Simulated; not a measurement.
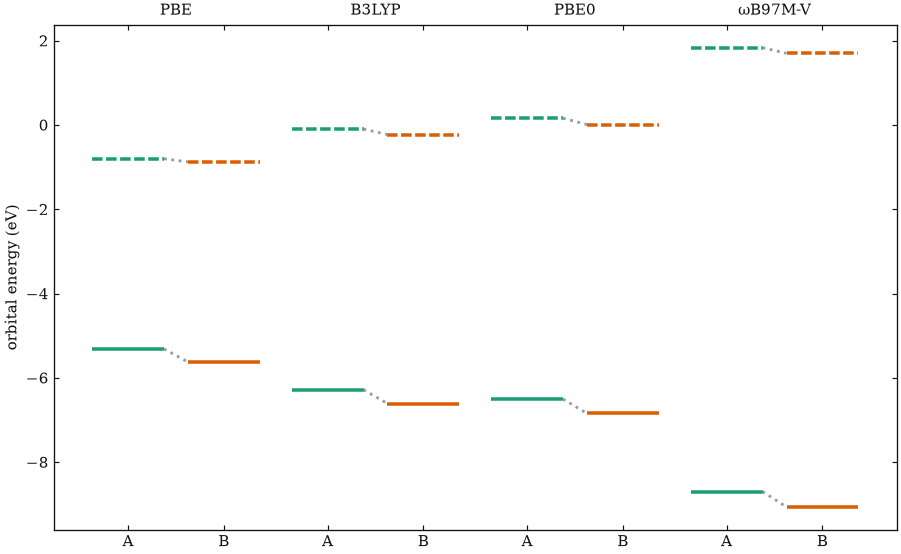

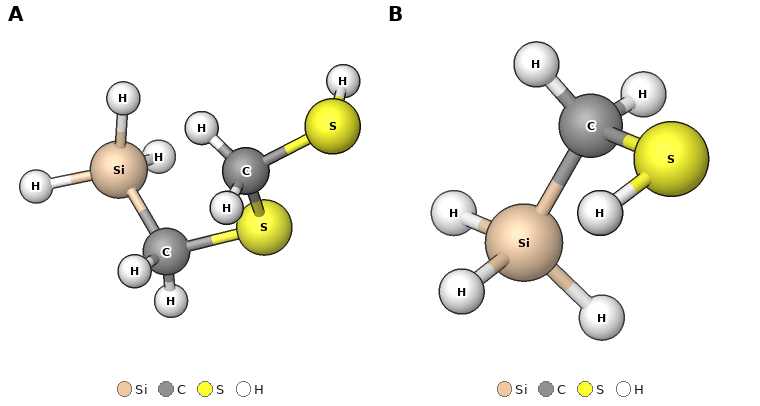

One change: A, C₂H₈S₂Si (SMILES [SiH3]CSCS), becomes B, CH₆SSi (SMILES [SiH3]CS). CH₃S (bound through C) on S is replaced by H. HOMO (solid) and LUMO (dashed) computed in def2-TZVPP at PBE0-D4/def2-TZVP geometries, both minima by their frequencies, gas phase. Empty levels above zero depend strongly on the basis.

Question: What does the change do to HOMO and LUMO?

Answer: PBE: the HOMO falls by 0.31 eV, the LUMO falls by 0.08 eV, and the separation goes from 4.51 to 4.75 eV. B3LYP: the HOMO falls by 0.33 eV, the LUMO falls by 0.13 eV, and the separation goes from 6.18 to 6.38 eV. PBE0: the HOMO falls by 0.34 eV, the LUMO falls by 0.15 eV, and the separation goes from 6.66 to 6.85 eV. ωB97M-V: the HOMO falls by 0.36 eV, the LUMO falls by 0.13 eV, and the separation goes from 10.53 to 10.76 eV.

Question: Do the functionals agree on the effect?

Answer: They agree on the direction for both levels; the HOMO shift lies between −0.36 and −0.31 eV and the LUMO shift between −0.15 and −0.08 eV, while the separations themselves differ by up to 6.0 eV between functionals.

Known limits of this run: one conformer of each flexible molecule.
